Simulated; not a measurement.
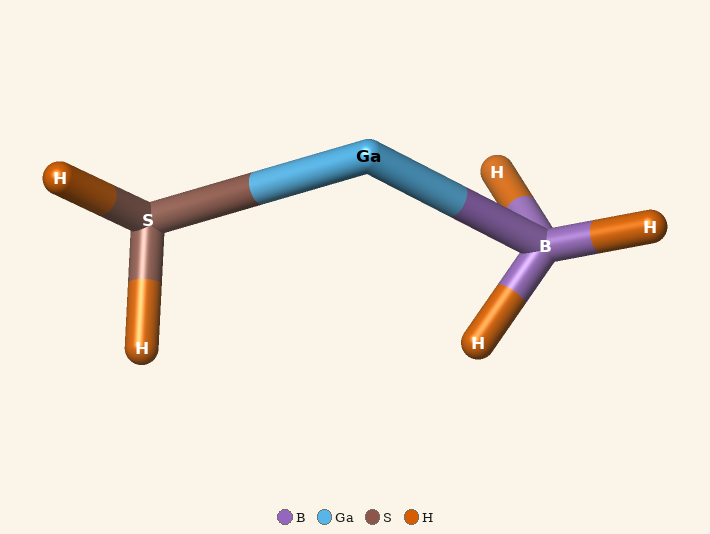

State: charge +1, singlet. The geometry was computed by an optimisation with PBE0-D4/def2-TZVP. No frequency run is at hand to confirm it as a minimum. Properties computed with RKS B3LYP-D4/def2-TZVPP.

> Estimate the dispersion correction.

−20.4 kJ/mol.

The B3LYP-D4/def2-TZVPP run behind this (8 atoms in its input) took 1.6 s of wall time on 2 threads of Intel Xeon 6975P-C. The host was shared, and the program was a development build.
